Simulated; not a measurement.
```xyz
7
charge 1, multiplicity 1
Li   -0.3256   -3.3646    0.5582
C    -0.2639   -1.3573    0.3625
Te    0.8562   -0.2517   -0.7412
N     0.4539    1.6259   -0.2767
H    -0.9519   -0.7595    0.9746
H     0.6930    2.3006   -0.9924
H    -0.4616    1.8066    0.1149
```

Describe the molecule in this file.

It has 7 atoms: 1 carbon, 3 hydrogen, 1 lithium, 1 nitrogen and 1 tellurium (CH₃LiNTe⁺). The point group is C1. Coordination, clear cases only: 1 C trigonal planar; 1 Te bent.

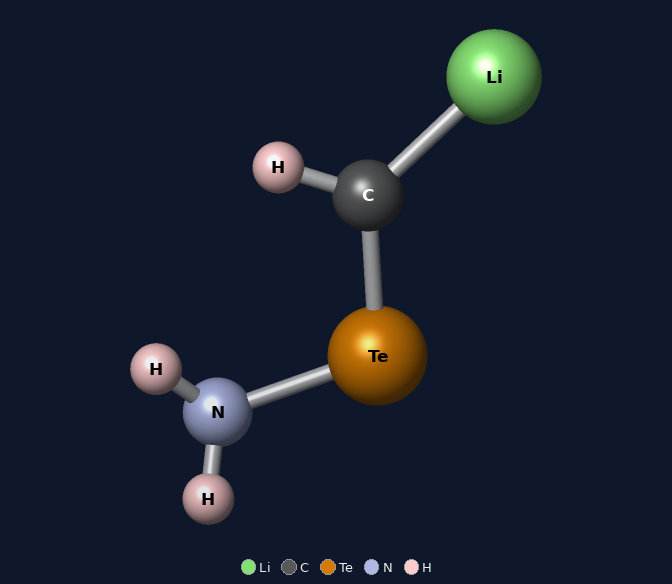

Figure made from data computed with an electronic-structure code.

The B3LYP-D4/def2-TZVPP run behind this (7 atoms in its input) took 2.2 s on 2 threads of Arm Neoverse V2. The host was shared, and the program was a development build.
